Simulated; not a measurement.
# Neighbours in LaBi, shell by shell

LaBi, cubic, space group F4̄3m (No. 216), a = 7.296 Å. The picture shows the structure after relaxing cell and atoms with PBEsol.

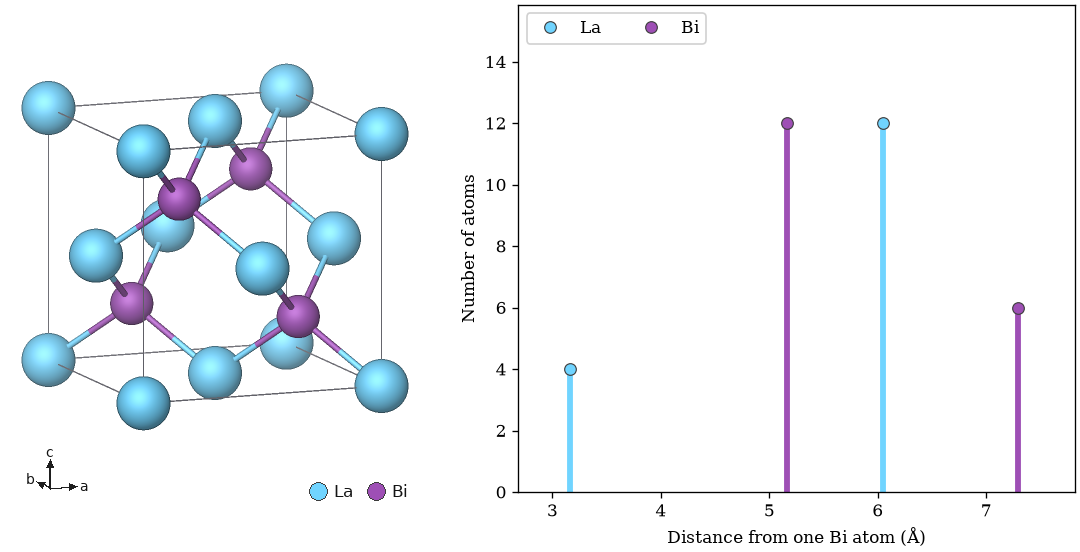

Counting outward from one Bi, the atoms come in shells: 4 La at 3.16 Å, 12 Bi at 5.16 Å, 12 La at 6.05 Å and 6 Bi at 7.30 Å. A pair distribution function has its peaks at these distances, each broadened by the atoms' motion. The nearest other Bi atoms lie 5.16 Å away, 1.63 times as far as the first shell.

| distance (Å) | element | atoms |
| --- | --- | --- |
| 3.159 | La | 4 |
| 5.159 | Bi | 12 |
| 6.050 | La | 12 |
| 7.296 | Bi | 6 |

The structure was constructed for the calculation and doesn't come from an experiment.

Measured cost: 13 s on 4 threads of Arm Neoverse N1, shared host (cell relaxation, PBEsol, LaBi, 2 atoms, k-mesh 8×8×8, cutoff 420 eV).
